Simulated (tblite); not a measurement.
C2H9NSi: dissociation calculation

C2H9NSi, computed with GFN1-xTB, R-SCC (tblite 0.8.0).

The geometry comes from this level: GFN2-xTB.

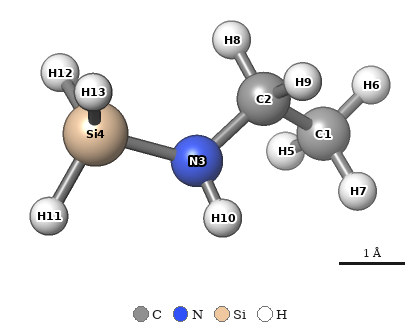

The input geometry (ball-and-stick view, seen at a tilt; atoms are numbered from 1 in the order of the input).

### Input (run.py)
```python
import json
import numpy as np
from tblite.interface import Calculator
from tblite.interface import symbols_to_numbers

geometry = """
C     -0.873430     1.719060    -0.313020
C     -0.178440     0.631150     0.499030
N      0.466570    -0.329080    -0.363790
Si     0.704520    -1.979610     0.036790
H     -1.584850     1.269880    -1.001990
H     -1.402700     2.403080     0.345090
H     -0.144580     2.285740    -0.889770
H     -0.913270     0.092240     1.100990
H      0.540650     1.096140     1.191410
H      1.131800     0.116640    -0.978140
H      1.246240    -2.570350    -1.184410
H     -0.614980    -2.502250     0.396560
H      1.622460    -2.232640     1.161270
"""
lines = [l.split() for l in geometry.strip().splitlines()]
symbols = [l[0] for l in lines]
numbers = np.array(symbols_to_numbers(symbols))
positions = np.array([l[1:4] for l in lines], float) / 0.52917721

def run(atoms, charge, uhf):
    tb = Calculator("GFN1-xTB", numbers[atoms], positions[atoms], charge=charge, uhf=uhf)
    tb.set("verbosity", 0)
    return tb.singlepoint()

sp = run(list(range(len(numbers))), 0, 0)
a, b = [0, 1, 2, 3, 4, 5, 6, 8, 9, 10, 11, 12], [7]  # atoms on either side of the bond
channels = [[0, 1, 0, 1], [1, 0, -1, 0]]  # charge and unpaired electrons of a, then of b
print(f"whole molecule: E = {sp.get('energy'):.8f} Eh")
print("fragment a:", " ".join(symbols[i] for i in a), "  fragment b:", " ".join(symbols[i] for i in b))
de = []
for qa, na, qb, nb in channels:
    ea, eb = run(a, qa, na).get("energy"), run(b, qb, nb).get("energy")
    de.append(float(ea + eb - sp.get("energy")))
    print(f"a({qa:+d}, {na}) + b({qb:+d}, {nb}): E(a) = {ea:.6f}, E(b) = {eb:.6f} Eh, snapping energy {de[-1] * 2625.4996:.3f} kJ/mol")
out = {k: np.asarray(sp.get(k)).tolist() for k in ("energy", "gradient", "charges", "dipole", "orbital-energies", "orbital-occupations")}
out.update(symbols=symbols, positions=(positions * 0.529177210903).tolist(), snap=de)
json.dump(out, open("results.json", "w"))
```

Run on 1 thread of Intel Xeon @ 2.50GHz (Skylake/Cascade Lake), 189 GiB of memory available, shared host.

Command:
```bash
python run.py
```

### Log
```
whole molecule: E = -14.17675690 Eh
fragment a: C C N Si H H H H H H H H   fragment b: H
a(+0, 1) + b(+0, 1): E(a) = -13.546276, E(b) = -0.401429 Eh, snapping energy 601.375 kJ/mol
a(+1, 0) + b(-1, 0): E(a) = -13.056698, E(b) = -0.567809 Eh, snapping energy 1449.931 kJ/mol
```

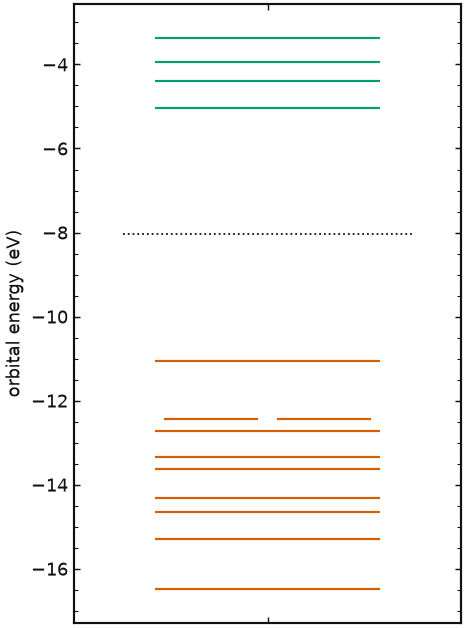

Orbital energies near the frontier; the dotted line parts filled from empty levels, and levels within 0.02 eV of each other stand side by side. Highest filled −11.05 eV, lowest empty −5.04 eV, 6.01 eV apart.

### Key numbers

- outcome: converged
- total energy: −14.176757 hartree
- basis functions: 39
- largest force: 0.988 eV/Å
- HOMO: −11.05 eV
- LUMO: −5.04 eV
- dipole moment: 1.85 D
- wall time: 0.82 s
- peak memory: 0.069 GiB
